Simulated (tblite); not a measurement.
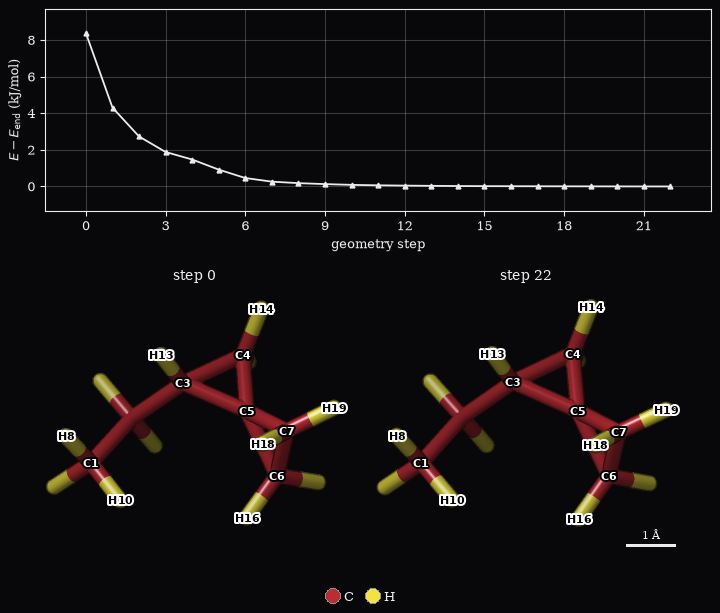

First and last geometry of a relaxation of C7H12, with the history of the run. The picture is a stick view, seen from a free direction.

These are results of GFN2-xTB geometry optimisation, gas phase in tblite, not measurements. 

Read the history and describe the run.

It converged. The largest moves after the best rigid fit, 0.051 Å, are those of H atoms. Largest moves by element: H 0.051 Å, C 0.040 Å. Some distances before and after: C–C 1.449 → 1.480 Å, C–C 1.508 → 1.525 Å, C–C 1.531 → 1.514 Å, C–H 1.070 → 1.081 Å. Bond angles that change, for instance: C–C–H 119.6° → 116.9°, C–C–C 136.0° → 138.1°, C–C–C 63.7° → 61.6°. The energy falls by 8.37 kJ/mol in 22 geometry steps.
